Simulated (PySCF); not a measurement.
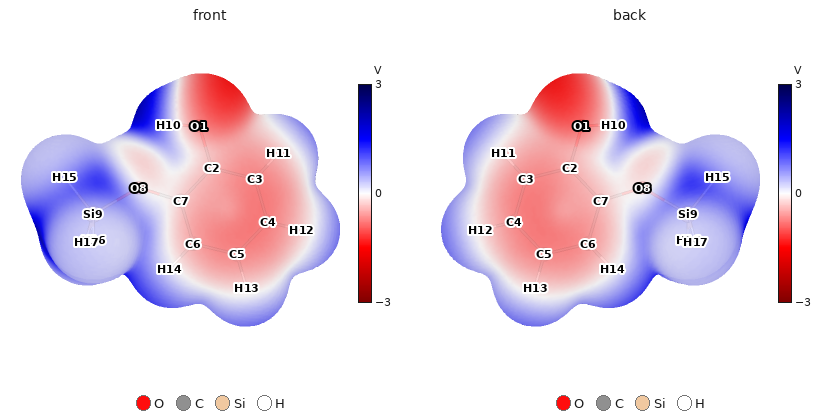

Figure 1: C6H8O2Si. The molecular electrostatic potential painted on the density surface at 0.002 e/bohr³, seen from the front and from behind; red is negative and blue positive.

Geometry: GFN2-xTB, NEB image 0 of 0 to 8.

Level of theory: PBE0/pcSseg-1, SCF density, gas phase, non-relativistic (PySCF 2.14.0).

```xyz
17

O    -0.0952    2.5360    0.0685
C    -0.6093    1.2882   -0.0783
C    -1.9568    1.1153   -0.3543
C    -2.4768   -0.1587   -0.5020
C    -1.6568   -1.2654   -0.3763
C    -0.3087   -1.1033   -0.1015
C     0.2212    0.1647    0.0484
O     1.5323    0.4106    0.3193
Si    2.8173   -0.5633    0.5446
H     0.8505    2.4438    0.2561
H    -2.5781    1.9913   -0.4488
H    -3.5271   -0.2843   -0.7160
H    -2.0612   -2.2594   -0.4909
H     0.3440   -1.9570   -0.0009
H     3.8166    0.4678    0.7796
H     3.0757   -1.3682   -0.6496
H     2.6053   -1.4461    1.6922
```

Where is the surface potential most negative and most positive?

The most negative region (about −1.3 V) lies over O1, the most positive (about +2.0 V) over Si9 and H10. O1 is a likely acceptor of a hydrogen bond.

How polar is the molecule by this calculation?

Its dipole moment is 2.11 D.

Time and hardware: the PBE0/pcSseg-1 NMR shielding run behind this (17 atoms in its input) took 36 s of wall time on one thread of Arm Neoverse V2, with a peak memory of 0.89 GiB. The host was shared, so the time is rough.
